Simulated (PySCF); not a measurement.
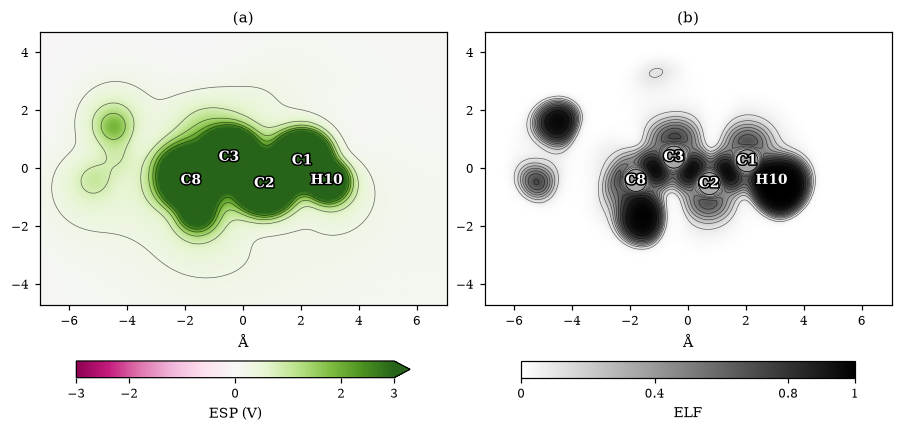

Figure 1: C$_{5}$H$_{12}$ClFSi$_{2}$. (a) molecular electrostatic potential; (b) electron localisation function on the plane of atoms C1, C2 and C3. Grey discs cover the atomic cores in the ELF map.

Geometry: GFN2-xTB.

All numbers below come from PySCF 2.14.0, PBE0/pcSseg-1, SCF density, gas phase, non-relativistic.

```xyz
21

C    -3.0782    0.4659    0.3509
C    -1.9505   -0.4619   -0.0797
C    -0.6441   -0.1513    0.6454
Si    0.2067    1.5062    0.0991
Si    1.7023   -0.0785   -0.7287
C     3.4734   -0.2435   -0.0264
Cl    4.5173    0.9449   -0.8566
C     0.4608   -1.1783    0.2980
F     1.0629   -1.6392    1.4664
H    -3.9940    0.2290   -0.1857
H    -2.8189    1.5026    0.1502
H    -3.2688    0.3631    1.4168
H    -2.2446   -1.4955    0.1266
H    -1.7953   -0.3751   -1.1589
H    -0.8379   -0.2087    1.7198
H     0.5294    2.3763    1.2364
H    -0.6019    2.2888   -0.8430
H     1.7720   -0.5080   -2.1336
H     3.9162   -1.2225   -0.1970
H     3.5275   -0.0231    1.0367
H     0.0566   -2.0741   -0.1824
```

**What does the map show?**

The section cuts through C and H sites. C–C (1.52 Å): the ELF peaks at about 0.95 between the atoms: localised, covalent bonding. C–H (1.09 Å): the ELF climbs to about 1 towards the hydrogen, as it does in any bond to H; a covalent bond by its length. The potential has no marked negative region in this plane.

Timing: the PBE0/pcSseg-1 NMR shielding run behind this (21 atoms in its input) took 2.1 min on one thread of Arm Neoverse N1, with a peak memory of 1.1 GiB. The host was shared, so the time is rough.
